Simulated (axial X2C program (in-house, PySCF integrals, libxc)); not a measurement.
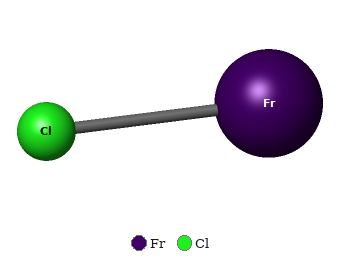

The molecule at the reference distance of 3.792 Å.

**FrCl⁺: relativistic diatomic calculation**

- system: FrCl⁺, single determinant with Ω = 3/2.
- method: HF, two-component X2C with atomic mean-field Coulomb and Gaunt terms, Fr dyall-cv3z, Cl dyall-av3z (cores contracted) (axial X2C program (in-house, PySCF integrals, libxc))

## Summary

```tsv
quantity	value
outcome	converged
bond length rₑ	3.993 Å
ωₑ	45.59 cm⁻¹
energy at the minimum	−24734.70356 hartree
depth below the fragments	−0.08 eV
hardware	1 thread of Arm Neoverse V1, 24 GiB of memory available, shared host
wall time	11 s
peak memory	1.1 GiB
```

## Notes

Hartree–Fock lacks correlation, so it usually binds too weakly.

## Input
```
{"zs": [87, 17], "q": 1, "bas": ["dyall-cv3z", "dyall-av3z"], "levels": ["PBE0", "HF", "LDA"], "cc": true, "r0": 3.22, "thr": -2.0, "nmax": 90, "npts": 10, "nst": 2, "ntry": 6}
```

The line is the task of a batch: nuclear charges, charge, bases, the levels to run, a first guess of the distance and further settings. This report covers HF with spin-orbit coupling. The log is that of the reference distance 3.792 Å.

The run was one of a batch that the task file lists, launched with:
```bash
python <driver script> task.json out
```

## Log
```
two-component X2C + atomic mean field  HF
basis functions 243  fitting functions 1234  grid points 5086
iter        total energy     max residual
   1     -24734.670932303     1.23e+00
   2     -24734.702984442     1.11e-02
   3     -24734.703304291     1.01e-02
   4     -24734.703325803     1.42e-03
   5     -24734.703329529     7.14e-04
   6     -24734.703329810     1.08e-04
   7     -24734.703329844     2.20e-05
   8     -24734.703329846     7.11e-06
   9     -24734.703329846     1.24e-06
converged
one-electron -34073.82053130  Coulomb 9617.68568266  exact exchange -459.91562216  xc functional 0.00000000  nuclear repulsion 206.39585837  atomic mean-field constant -25.04871741
correlated 15  virtual 295  natural virtual 90  E(MP2) -0.303626813  MP2 remainder -0.015550352
iter   CCSD correlation   residual
   1     -0.316686600   9.03e-02
   2     -0.323888321   2.50e-02
   3     -0.324105387   4.72e-03
   4     -0.324116090   1.06e-03
   5     -0.324113409   3.12e-04
   6     -0.324113224   1.02e-04
   7     -0.324113634   3.27e-05
   8     -0.324113594   9.03e-06
   9     -0.324113542   2.56e-06
  10     -0.324113548   8.42e-07
(T) -0.009221280614644669  T1 0.0051  D1 0.0130  max T2 0.066
```

## The points of the curve

```
R (Å)    E (hartree)  dipole (D; origin at the first atom, positive when the second is positive)  highest filled (eV)  lowest empty (eV)
3.299  −24734.697857                                                                        1.16               −17.15              −5.61
3.451  −24734.700811                                                                        1.06               −16.97              −5.43
3.564  −24734.702115                                                                        1.00               −16.84              −5.30
3.678  −24734.702900                                                                        0.94               −16.72              −5.18
3.792  −24734.703330                                                                        0.88               −16.60              −5.07
3.925  −24734.703536                                                                        0.82               −16.48              −4.94
4.057  −24734.703542                                                                        0.76               −16.36              −4.83
4.228  −24734.703386                                                                        0.70               −16.21              −4.69
4.437  −24734.703083                                                                        0.62               −16.05              −4.53
4.740  −24734.702604                                                                        0.54               −15.84              −4.33
```

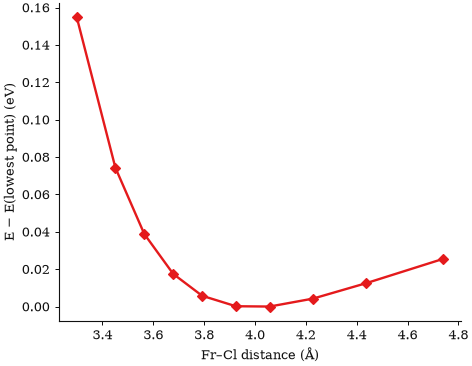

Energy at 10 bond lengths, for one set of occupations held fixed; the line joins the points. A polynomial of degree 6 through 9 points gives rₑ = 3.993 Å, ωₑ = 45.59 cm⁻¹, ωₑxₑ = 1.0 cm⁻¹ and Bₑ = 0.03497 cm⁻¹. The whole curve lies above Fr⁺ + Cl, so the molecule isn't bound against them at this level.

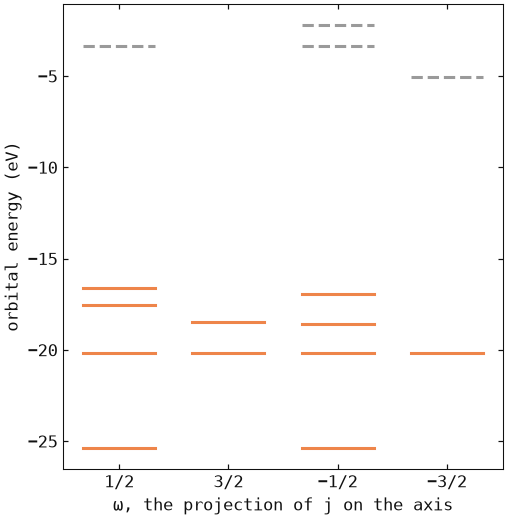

Orbital energies near the frontier at 3.79 Å, filled (solid) and empty (dashed). The highest filled spinor (1/2; 99 % Cl p) lies at −16.60 eV, the lowest empty one (−3/2; 96 % Cl p, 2 % Fr d) at −5.07 eV.
